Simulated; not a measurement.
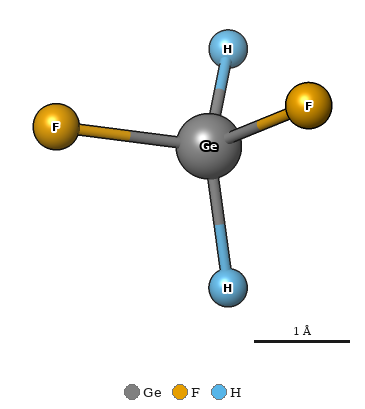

Figure 1. The starting structure (ball-and-stick view, seen at a tilt). Sticks mark near contacts. Bond lengths as drawn: F–Ge 1.74 Å and Ge–H 1.53 Å.

## Molecular dynamics, with input and output: GeH2F2 (part 1 of 2)

GeH2F2, computed with RKS B3LYP-D4/def2-SVP.

One setting was made poor on purpose. It belongs to a series of runs on one base structure; here: dynamics from the start.

Input
```yaml
crystal:
  periodic: [false, false, false]
  atoms:
    - { symbol: Ge, position_ang: [0.033658, -0.057751, -0.046839] }
    - { symbol: F, position_ang: [-0.000576, 0.001206, 1.687295] }
    - { symbol: H, position_ang: [1.495552, 0.053115, -0.495645] }
    - { symbol: F, position_ang: [-0.795117, 1.377844, -0.560707] }
    - { symbol: H, position_ang: [-0.793217, -1.268314, -0.495904] }
basis:
  gaussian: { orbitals: def2-SVP }
hamiltonian:
  xc: b3lyp
  dispersion: d4
md:
  timestep: 2.0
  n_steps: 40
  ensemble: nvt_langevin
  temperature: 500.0
  initial_velocities: maxwell_boltzmann
  seed: 207289
  friction: 0.001
```

Run on 1 thread of AMD EPYC (Zen 5), 32 GiB of memory available, shared host.

Run as:
```bash
dft run input.yaml --threads 1 --pin off --max-ram 2048MiB --backend cpu --events-out ev --progress --plain --runs-dir out
```

Output
```
Engine: dft, x86_64-unknown-linux-gnu
Functional definition: B3LYP
  parameter a0 = 0.2
  parameter ax = 0.72
  parameter ac = 0.81
  exchange = (1 - a0 - ax)*slater_x + ax*b88_x + a0*exact_x
  correlation = (1 - ac)*vwn_rpa_c + ac*lyp_c
728 factors; integrals over basis functions are off by at most 3.5e-4 eV
mean field evaluation 1: about -61972.7137 eV, gradient 4.7e1 eV
mean field evaluation 2: about -61964.7624 eV, gradient 8.7e1 eV
mean field evaluation 4: about -61976.0136 eV, gradient 1.7e0 eV
mean field evaluation 8: about -61976.0246 eV, gradient 2.1e-2 eV
mean field -61976.02455809 eV, -2277.5768936516 hartree, gradient 6.5e-5 eV, S^2 0.000000; 0 other end points of the search recorded, 0 dependent functions left out
the calculation of the forces begins
reference -61976.02474905 eV, -2277.5769006692 hartree; 26, 26 occupied and 44, 44 virtual orbitals, 728 factors
md step     0: t =     0.00 fs  T =   400.0 K  F+E_penalty+E_count = -61976.12031322 eV  E_kin = 0.258520 eV  (23 SCF iters)
these checks for a lower state are left out or cut short: starts, cluster_reference, orbital_swaps, neighbouring_geometries, increment
728 factors; integrals over basis functions are off by at most 3.6e-4 eV
mean field evaluation 16: about -61975.9744 eV, gradient 1.4e-2 eV
mean field -61975.98258725 eV, -2277.5753512516 hartree, gradient 8.3e-5 eV, S^2 0.000000; 0 other end points of the search recorded, 0 dependent functions left out
[... from here on the field's lines of each further geometry are left out, up to the last ...]
md step     1: t =     2.00 fs  T =   360.2 K  F+E_penalty+E_count = -61976.07876263 eV  E_kin = 0.232799 eV  (25 SCF iters, 5 dispersion substeps)
md step     2: t =     4.00 fs  T =   278.6 K  F+E_penalty+E_count = -61976.01628461 eV  E_kin = 0.180089 eV  (26 SCF iters, 5 dispersion substeps)
md step     3: t =     6.00 fs  T =   241.0 K  F+E_penalty+E_count = -61975.99344116 eV  E_kin = 0.155734 eV  (28 SCF iters, 5 dispersion substeps)
md step     4: t =     8.00 fs  T =   223.1 K  F+E_penalty+E_count = -61975.98150851 eV  E_kin = 0.144207 eV  (27 SCF iters, 5 dispersion substeps)
md step     5: t =    10.00 fs  T =   153.4 K  F+E_penalty+E_count = -61975.93277077 eV  E_kin = 0.099151 eV  (27 SCF iters, 5 dispersion substeps)
md step     6: t =    12.00 fs  T =   131.5 K  F+E_penalty+E_count = -61975.92054812 eV  E_kin = 0.085008 eV  (25 SCF iters, 5 dispersion substeps)
md step     7: t =    14.00 fs  T =   231.6 K  F+E_penalty+E_count = -61975.99379788 eV  E_kin = 0.149709 eV  (25 SCF iters, 5 dispersion substeps)
md step     8: t =    16.00 fs  T =   294.4 K  F+E_penalty+E_count = -61976.03983976 eV  E_kin = 0.190273 eV  (24 SCF iters, 5 dispersion substeps)
md step     9: t =    18.00 fs  T =   279.9 K  F+E_penalty+E_count = -61976.03482117 eV  E_kin = 0.180894 eV  (25 SCF iters, 5 dispersion substeps)
md step    10: t =    20.00 fs  T =   301.5 K  F+E_penalty+E_count = -61976.05042172 eV  E_kin = 0.194845 eV  (25 SCF iters, 5 dispersion substeps)
md step    11: t =    22.00 fs  T =   356.0 K  F+E_penalty+E_count = -61976.08487901 eV  E_kin = 0.230077 eV  (26 SCF iters, 5 dispersion substeps)
md step    12: t =    24.00 fs  T =   329.8 K  F+E_penalty+E_count = -61976.05943329 eV  E_kin = 0.213171 eV  (24 SCF iters, 5 dispersion substeps)
md step    13: t =    26.00 fs  T =   244.2 K  F+E_penalty+E_count = -61975.97792854 eV  E_kin = 0.157800 eV  (25 SCF iters, 5 dispersion substeps)
md step    14: t =    28.00 fs  T =   199.3 K  F+E_penalty+E_count = -61975.96043533 eV  E_kin = 0.128837 eV  (26 SCF iters, 5 dispersion substeps)
md step    15: t =    30.00 fs  T =   213.2 K  F+E_penalty+E_count = -61975.97721769 eV  E_kin = 0.137785 eV  (25 SCF iters, 5 dispersion substeps)
md step    16: t =    32.00 fs  T =   167.5 K  F+E_penalty+E_count = -61975.95105136 eV  E_kin = 0.108285 eV  (25 SCF iters, 5 dispersion substeps)
md step    17: t =    34.00 fs  T =   136.9 K  F+E_penalty+E_count = -61975.93399757 eV  E_kin = 0.088500 eV  (27 SCF iters, 5 dispersion substeps)
md step    18: t =    36.00 fs  T =   192.2 K  F+E_penalty+E_count = -61975.97023300 eV  E_kin = 0.124236 eV  (25 SCF iters, 5 dispersion substeps)
md step    19: t =    38.00 fs  T =   274.1 K  F+E_penalty+E_count = -61976.01666465 eV  E_kin = 0.177125 eV  (27 SCF iters, 5 dispersion substeps)
md step    20: t =    40.00 fs  T =   268.9 K  F+E_penalty+E_count = -61976.01438795 eV  E_kin = 0.173822 eV  (28 SCF iters, 5 dispersion substeps)
md step    21: t =    42.00 fs  T =   268.9 K  F+E_penalty+E_count = -61976.01242452 eV  E_kin = 0.173775 eV  (27 SCF iters, 5 dispersion substeps)
md step    22: t =    44.00 fs  T =   312.4 K  F+E_penalty+E_count = -61976.03671222 eV  E_kin = 0.201921 eV  (28 SCF iters, 5 dispersion substeps)
md step    23: t =    46.00 fs  T =   295.1 K  F+E_penalty+E_count = -61976.03013727 eV  E_kin = 0.190709 eV  (26 SCF iters, 5 dispersion substeps)
md step    24: t =    48.00 fs  T =   256.9 K  F+E_penalty+E_count = -61976.00405028 eV  E_kin = 0.166066 eV  (28 SCF iters, 5 dispersion substeps)
md step    25: t =    50.00 fs  T =   260.1 K  F+E_penalty+E_count = -61976.00177143 eV  E_kin = 0.168098 eV  (28 SCF iters, 5 dispersion substeps)
md step    26: t =    52.00 fs  T =   274.1 K  F+E_penalty+E_count = -61976.01646195 eV  E_kin = 0.177162 eV  (29 SCF iters, 5 dispersion substeps)
md step    27: t =    54.00 fs  T =   280.9 K  F+E_penalty+E_count = -61976.01275100 eV  E_kin = 0.181556 eV  (25 SCF iters, 5 dispersion substeps)
md step    28: t =    56.00 fs  T =   280.7 K  F+E_penalty+E_count = -61976.01214116 eV  E_kin = 0.181420 eV  (24 SCF iters, 5 dispersion substeps)
md step    29: t =    58.00 fs  T =   336.9 K  F+E_penalty+E_count = -61976.04632312 eV  E_kin = 0.217729 eV  (24 SCF iters, 5 dispersion substeps)
md step    30: t =    60.00 fs  T =   363.6 K  F+E_penalty+E_count = -61976.06454909 eV  E_kin = 0.234996 eV  (24 SCF iters, 5 dispersion substeps)
md step    31: t =    62.00 fs  T =   372.8 K  F+E_penalty+E_count = -61976.04999056 eV  E_kin = 0.240911 eV  (24 SCF iters, 5 dispersion substeps)
md step    32: t =    64.00 fs  T =   373.0 K  F+E_penalty+E_count = -61976.04020815 eV  E_kin = 0.241086 eV  (26 SCF iters, 5 dispersion substeps)
md step    33: t =    66.00 fs  T =   393.5 K  F+E_penalty+E_count = -61976.04406343 eV  E_kin = 0.254345 eV  (25 SCF iters, 5 dispersion substeps)
md step    34: t =    68.00 fs  T =   354.1 K  F+E_penalty+E_count = -61976.02885122 eV  E_kin = 0.228858 eV  (28 SCF iters, 5 dispersion substeps)
md step    35: t =    70.00 fs  T =   303.6 K  F+E_penalty+E_count = -61975.99294188 eV  E_kin = 0.196204 eV  (28 SCF iters, 5 dispersion substeps)
md step    36: t =    72.00 fs  T =   315.2 K  F+E_penalty+E_count = -61975.99329736 eV  E_kin = 0.203700 eV  (28 SCF iters, 5 dispersion substeps)
md step    37: t =    74.00 fs  T =   351.8 K  F+E_penalty+E_count = -61976.02351375 eV  E_kin = 0.227396 eV  (23 SCF iters, 5 dispersion substeps)
md step    38: t =    76.00 fs  T =   297.4 K  F+E_penalty+E_count = -61976.01615755 eV  E_kin = 0.192187 eV  (26 SCF iters, 5 dispersion substeps)
md step    39: t =    78.00 fs  T =   270.5 K  F+E_penalty+E_count = -61976.00200915 eV  E_kin = 0.174793 eV  (27 SCF iters, 5 dispersion substeps)
the calculation of the forces begins
reference -61975.92398242 eV, -2277.5731975639 hartree; 26, 26 occupied and 44, 44 virtual orbitals, 728 factors
728 factors; integrals over basis functions are off by at most 3.6e-4 eV
mean field evaluation 288: about -61975.9237 eV, gradient 1.9e-1 eV
mean field -61975.92379160 eV, -2277.5731905514 hartree, gradient 8.7e-6 eV, S^2 0.000000; 1 other end points of the search recorded, 0 dependent functions left out
the calculation of the forces begins
reference -61975.92398242 eV, -2277.5731975639 hartree; 26, 26 occupied and 44, 44 virtual orbitals, 728 factors
md step    40: t =    80.00 fs  T =   286.5 K  F+E_penalty+E_count = -61976.01911751 eV  E_kin = 0.185196 eV  (24 SCF iters, 5 dispersion substeps)
```

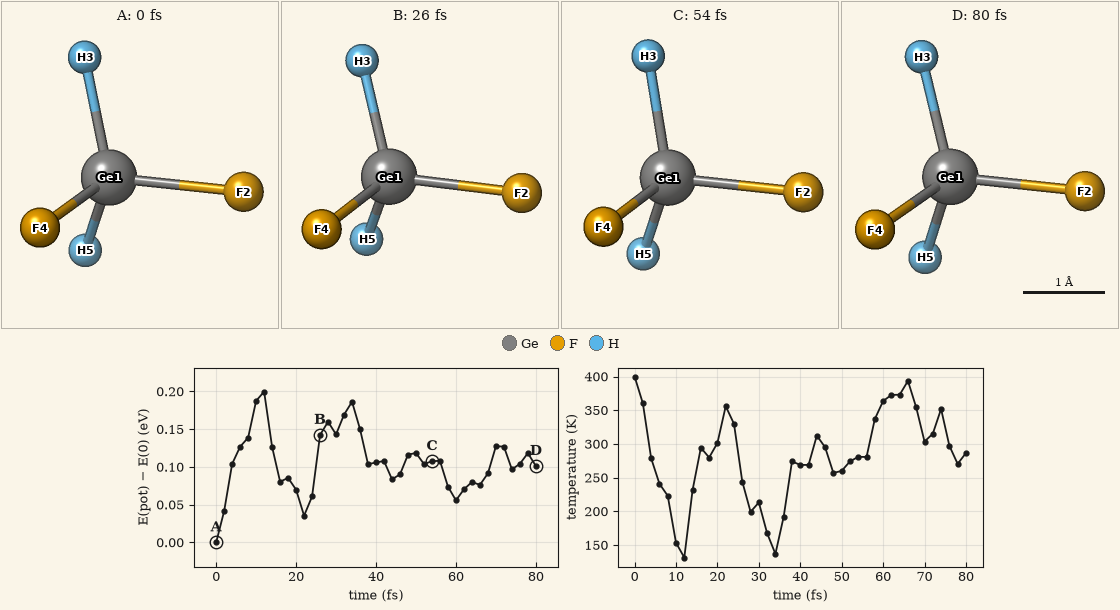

Figure 2. Frames of the molecular dynamics (ball-and-stick, seen at a tilt) above the curves, on which the letters mark them. The trajectory kept here has 41 frames over 80 fs. The temperature starts at 400 K, ranges from 132 to 400 K and averages 310 K over the second half. The potential energy ends 0.101 eV above its first value. After an unweighted best fit of the last frame on the first, the root-mean-square displacement is 0.05 Å.

```
Total energy: -61976.01930833 eV, -2277.5767007263 hartree
Atom 0 at    -0.081301    -0.009387    -0.010447 Å, force    -1.452135     0.994637    -0.704972 eV/Å
Atom 1 at     0.466636    -0.056913     1.628030 Å, force     0.120704     0.097187     0.094029 eV/Å
Atom 2 at     1.118281    -0.154708    -0.974893 Å, force    -0.154927     0.006437     0.232457 eV/Å
Atom 3 at    -0.790697     1.628193    -0.294583 Å, force     0.792918    -1.484087     0.361166 eV/Å
Atom 4 at    -1.319032    -0.988583    -0.110192 Å, force     0.693440     0.385826     0.017320 eV/Å
Dipole moment:     0.094150    -0.432357    -0.318337 e Å
```

Trajectory as extended XYZ (Å, eV, eV/Å), 41 frames, from step=0 to step=40
```
5
Properties=species:S:1:pos:R:3:forces:R:3 step=0 time_fs=0.0 energy=-61976.12031 temperature=400.0
Ge    0.0337   -0.0578   -0.0468    0.0087  -0.0150  -0.0122
F    -0.0006    0.0012    1.6873    0.0028  -0.0049   0.0059
H     1.4956    0.0531   -0.4956   -0.0192   0.0000   0.0068
F    -0.7951    1.3778   -0.5607   -0.0019   0.0032  -0.0073
H    -0.7932   -1.2683   -0.4959    0.0095   0.0166   0.0068
5
Properties=species:S:1:pos:R:3:forces:R:3 step=1 time_fs=2.0 energy=-61976.07876 temperature=360.2
Ge    0.0314   -0.0552   -0.0498   -0.0947  -0.9963  -0.0299
F     0.0076    0.0032    1.6866    0.0372  -0.0242  -0.0329
H     1.5098    0.0660   -0.5029   -0.3162  -0.1188   0.0558
F    -0.7898    1.3663   -0.5473   -0.2591   0.5792  -0.1982
H    -0.8953   -1.2646   -0.4937    0.6327   0.5600   0.2051
5
Properties=species:S:1:pos:R:3:forces:R:3 step=2 time_fs=4.0 energy=-61976.01628 temperature=278.6
Ge    0.0292   -0.0527   -0.0529   -0.1243  -1.6380   0.1735
F     0.0164    0.0043    1.6861    0.0709  -0.0386  -0.0704
H     1.5094    0.0737   -0.5090   -0.3707  -0.1917   0.0436
F    -0.7844    1.3562   -0.5333   -0.5339   1.1808  -0.3917
H    -0.9726   -1.2404   -0.4811    0.9579   0.6875   0.2450
5
Properties=species:S:1:pos:R:3:forces:R:3 step=3 time_fs=6.0 energy=-61975.99344 temperature=241.0
Ge    0.0270   -0.0514   -0.0561   -0.0858  -1.8850   0.5497
F     0.0256    0.0049    1.6856    0.1080  -0.0474  -0.1019
H     1.4917    0.0719   -0.5160   -0.1657  -0.2143  -0.0321
F    -0.7797    1.3491   -0.5196   -0.7739   1.7287  -0.5579
H    -1.0128   -1.1906   -0.4570    0.9173   0.4181   0.1422
5
Properties=species:S:1:pos:R:3:forces:R:3 step=4 time_fs=8.0 energy=-61975.98151 temperature=223.1
Ge    0.0248   -0.0510   -0.0591    0.1423  -1.6977   1.0198
F     0.0348    0.0049    1.6846    0.1487  -0.0489  -0.1153
H     1.4649    0.0612   -0.5261    0.1922  -0.1987  -0.1428
F    -0.7766    1.3453   -0.5070   -0.9476   2.1666  -0.6789
H    -1.0169   -1.1256   -0.4264    0.4644  -0.2212  -0.0827
5
Properties=species:S:1:pos:R:3:forces:R:3 step=5 time_fs=10.0 energy=-61975.93277 temperature=153.4
Ge    0.0226   -0.0514   -0.0616    0.5920  -1.1941   1.3981
F     0.0443    0.0049    1.6824    0.1900  -0.0445  -0.0933
H     1.4419    0.0442   -0.5436    0.4754  -0.1687  -0.2221
F    -0.7753    1.3454   -0.4957   -1.0231   2.4118  -0.7374
H    -1.0035   -1.0707   -0.3985   -0.2343  -1.0045  -0.3452
5
Properties=species:S:1:pos:R:3:forces:R:3 step=6 time_fs=12.0 energy=-61975.92055 temperature=131.5
Ge    0.0211   -0.0522   -0.0634    0.8472  -0.8655   1.4027
F     0.0538    0.0054    1.6795    0.2224  -0.0429  -0.0711
H     1.4350    0.0224   -0.5717    0.4304  -0.1426  -0.1844
F    -0.7765    1.3509   -0.4863   -0.9568   2.3467  -0.7102
H    -0.9989   -1.0546   -0.3864   -0.5432  -1.2956  -0.4369
5
Properties=species:S:1:pos:R:3:forces:R:3 step=7 time_fs=14.0 energy=-61975.99380 temperature=231.6
Ge    0.0202   -0.0534   -0.0644    0.5259  -1.0788   0.9739
F     0.0631    0.0068    1.6761    0.2361  -0.0474  -0.0586
H     1.4435   -0.0054   -0.6061    0.0992  -0.1082  -0.0384
F    -0.7795    1.3616   -0.4786   -0.7665   1.9839  -0.6127
H    -1.0136   -1.0884   -0.3934   -0.0946  -0.7495  -0.2641
5
Properties=species:S:1:pos:R:3:forces:R:3 step=8 time_fs=16.0 energy=-61976.03984 temperature=294.4
Ge    0.0195   -0.0547   -0.0646   -0.0118  -1.4155   0.3922
F     0.0725    0.0089    1.6726    0.2328  -0.0532  -0.0358
H     1.4563   -0.0374   -0.6393   -0.2658  -0.0495   0.1280
F    -0.7840    1.3763   -0.4721   -0.5040   1.4405  -0.4783
H    -1.0332   -1.1520   -0.4108    0.5488   0.0777  -0.0060
5
Properties=species:S:1:pos:R:3:forces:R:3 step=9 time_fs=18.0 energy=-61976.03482 temperature=279.9
Ge    0.0187   -0.0566   -0.0642   -0.3975  -1.4414  -0.0824
F     0.0820    0.0112    1.6690    0.2213  -0.0558   0.0059
H     1.4608   -0.0712   -0.6671   -0.4667   0.0329   0.2409
F    -0.7893    1.3936   -0.4670   -0.2189   0.8375  -0.3335
H    -1.0328   -1.2126   -0.4284    0.8617   0.6268   0.1691
5
Properties=species:S:1:pos:R:3:forces:R:3 step=10 time_fs=20.0 energy=-61976.05042 temperature=301.5
Ge    0.0176   -0.0593   -0.0638   -0.6188  -1.0647  -0.3505
F     0.0916    0.0136    1.6653    0.2068  -0.0564   0.0740
H     1.4481   -0.1038   -0.6857   -0.4023   0.1256   0.2518
F    -0.7945    1.4122   -0.4628    0.0556   0.2449  -0.1956
H    -0.9983   -1.2468   -0.4391    0.7587   0.7507   0.2202
5
Properties=species:S:1:pos:R:3:forces:R:3 step=11 time_fs=22.0 energy=-61976.08488 temperature=356.0
Ge    0.0159   -0.0630   -0.0634   -0.6705  -0.2737  -0.3754
F     0.1016    0.0160    1.6615    0.1858  -0.0593   0.1522
H     1.4207   -0.1306   -0.6940   -0.0862   0.2139   0.1536
F    -0.7997    1.4313   -0.4587    0.2979  -0.3054  -0.0735
H    -0.9332   -1.2496   -0.4438    0.2731   0.4244   0.1430
```

Cost: the B3LYP-D4/def2-SVP dynamics run behind this (5 atoms in its input) took 44 s of wall time on one thread of AMD EPYC 9R45 (Zen 5). The machine was shared with other jobs. The program was a development build.
